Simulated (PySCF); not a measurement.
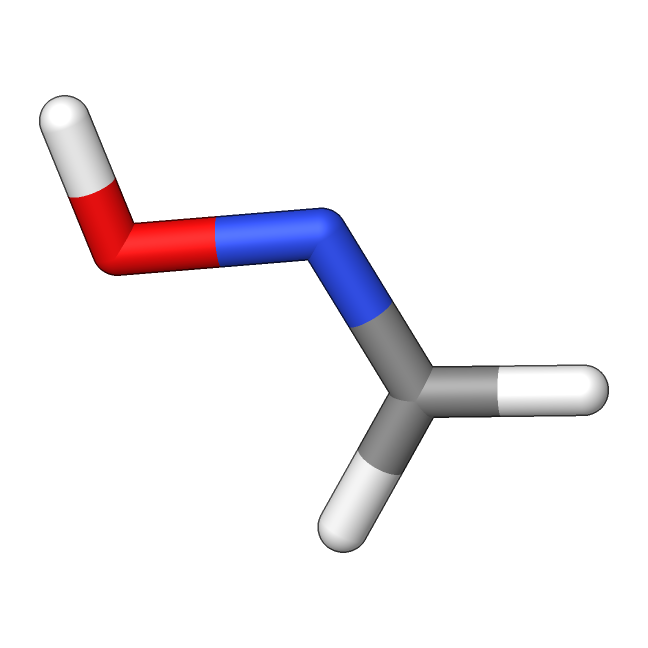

Stick drawing of a structure. Colours: carbon grey, nitrogen blue, oxygen red, hydrogen white.

The computed structure is the end point of a PBE0-D3(BJ)/def2-SVP optimisation. No frequency run is at hand to confirm it as a minimum.

What does the picture show?

Formula CH₃NO. SMILES: `C=NO`. It has no ring. Among its groups: imine. The point group is Cs. All atoms lie on one plane. Coordination: 1 C trigonal planar; 1 N bent; 1 O bent.

Timing: the PBE0-D3(BJ)/def2-SVP geometry optimisation behind this (6 atoms in its input) needed 11 s (wall time) on one thread (processor not recorded).
